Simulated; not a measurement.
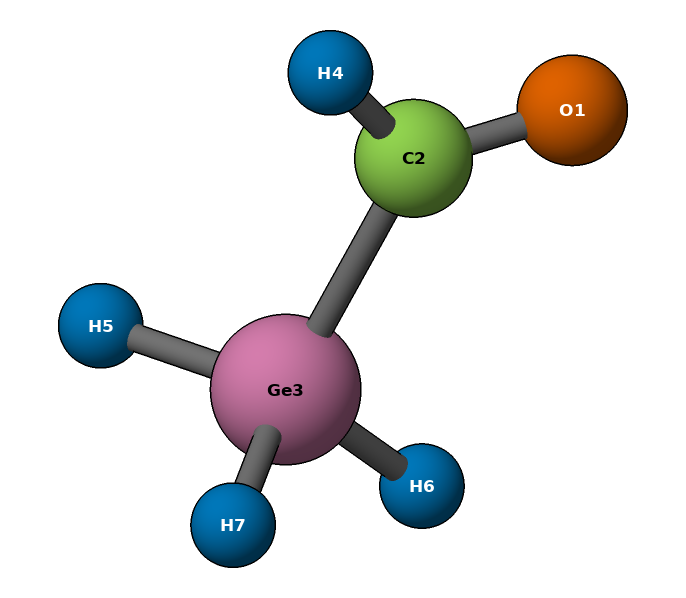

The questions are on Mulliken charges. The computed structure is the end point of a PBE0-D4/def2-TZVP optimisation. No frequency run is at hand to confirm it as a minimum. Properties computed with RKS PBE0-D4/def2-TZVP.

Question: Which atom carries the highest charge (most positive or least negative)?

Answer: H4 (0.09 e).

Question: And the lowest?

Answer: O1 (−0.22 e).

List the Mulliken charges.

```json
{"atom": "O1", "value (e)": "−0.22"}
{"atom": "C2", "value (e)": "0.03"}
{"atom": "Ge3", "value (e)": "0.04"}
{"atom": "H4", "value (e)": "0.09"}
{"atom": "H5", "value (e)": "0.02"}
{"atom": "H6", "value (e)": "0.03"}
{"atom": "H7", "value (e)": "0.02"}
```

Mulliken values depend strongly on the basis set and can even reverse the polarity of a bond.

The PBE0-D4/def2-TZVP relaxation behind this (7 atoms in its input) took 70 s of wall time on 2 threads of Arm Neoverse V2. The host was shared, and the program was a development build.
